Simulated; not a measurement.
**CuH2N (SMILES [NH2][Cu]): density, localisation and related maps**

```xyz
4

N    -0.2773    0.2509    0.1175
Cu    1.3836   -0.3016    0.6526
H    -0.8624   -0.5815    0.0555
H    -0.1884    0.5719   -0.8459
```

Geometry: PBE0-D4/def2-TZVP.

The calculation used RKS PBE0-D4/def2-TZVPP.

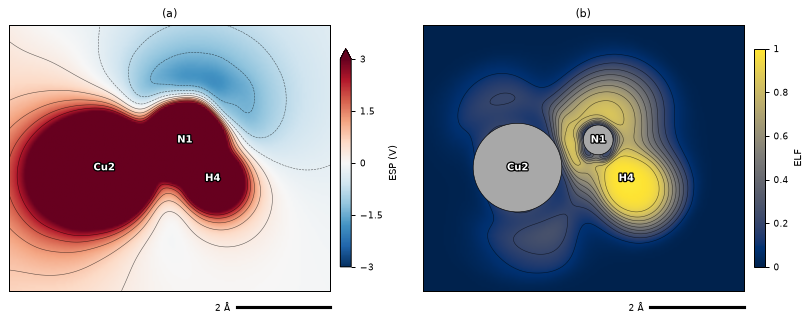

Figure 1. (a) electrostatic potential; (b) ELF on the plane of atoms Cu2, N1 and H4. Grey discs cover the atomic cores in the ELF map.

Question: Read the bonding off the picture.

Answer: The plane passes through N, Cu and H nuclei. Cu–N (1.83 Å): the ELF peaks at about 0.85 in the valence shell of N, 0.6 Å from its nucleus, and is about 0.30 at the midpoint. N–H (1.02 Å): the ELF climbs to about 1 towards the hydrogen, as it does in any bond to H: an ordinary covalent bond to hydrogen. In this plane, outside the dense part of the molecule, the potential is most negative (−1.9 V) near N1.

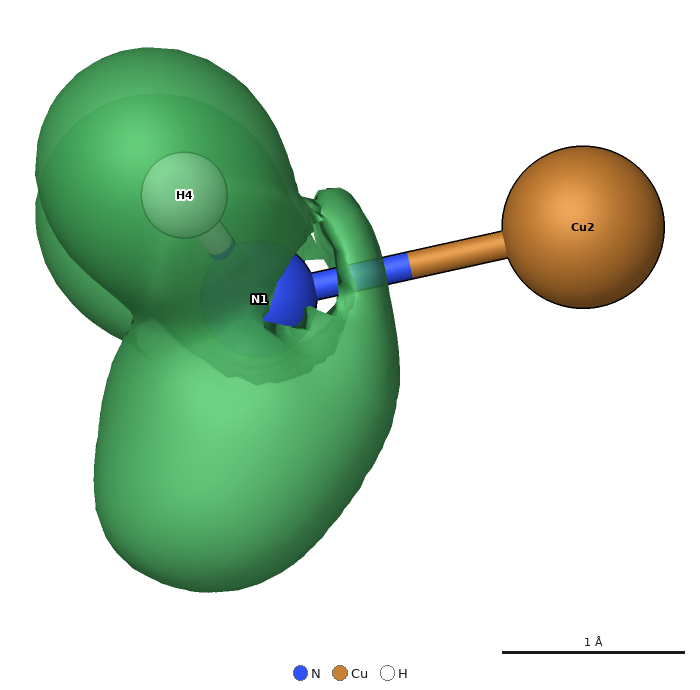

Figure 2. Isosurface of the electron localisation function at 0.75 (green), seen from one side. Core shells and regions of very low density are left out.

Question: Where are the electrons localised?

Answer: The ELF exceeds this value in one joined region spread over several atoms (H, N), in which their bonds and any lone pairs are merged.

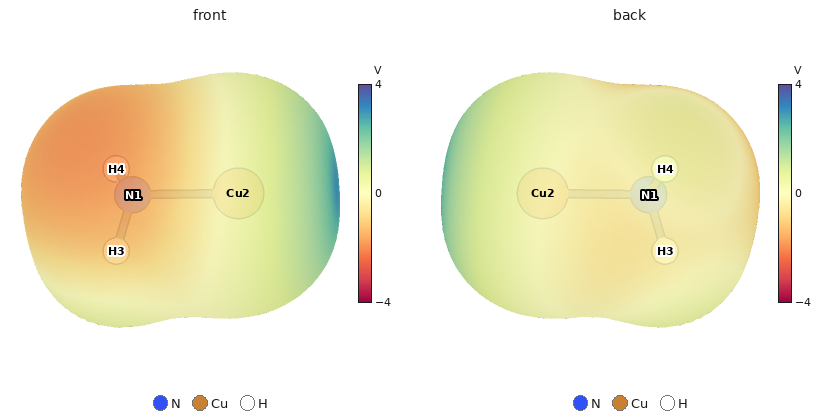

Figure 3. The electrostatic potential painted on the density surface at 0.001 e/bohr³, seen from the front and from behind; red is negative and blue positive.

Question: Which sites attract a positive test charge, and which a negative one?

Answer: A positive charge is drawn to the negative regions and a negative charge to the positive ones. The most negative region (about −2.0 V, or −46 kcal/mol for a unit charge) lies over N1, the most positive (about +3.0 V, or +69 kcal/mol for a unit charge) over Cu2. N1 is a likely acceptor of a hydrogen bond.

A run of the PBE0-D4/def2-TZVPP single point behind this (4 atoms in its input) needed 1.4 s on 2 threads (processor not recorded). The program was a development build.
